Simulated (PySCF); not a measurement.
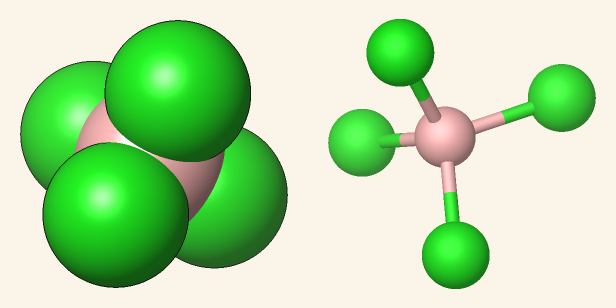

The same structure drawn twice, from different directions. Colours: chlorine green, boron pink.

The species has charge −1 and is a spin singlet. The computed structure is the end point of a PBE0-D3(BJ)/def2-SVP optimisation. No frequency run is at hand to confirm it as a minimum.

What does the picture show?

Formula BCl4(-). Its SMILES string is `Cl[B-](Cl)(Cl)Cl`. This geometry has Td symmetry. Coordination: 1 B tetrahedral.

The PBE0-D3(BJ)/def2-SVP geometry optimisation behind this (5 atoms in its input) took 7.4 s of wall time on one thread (processor not recorded).
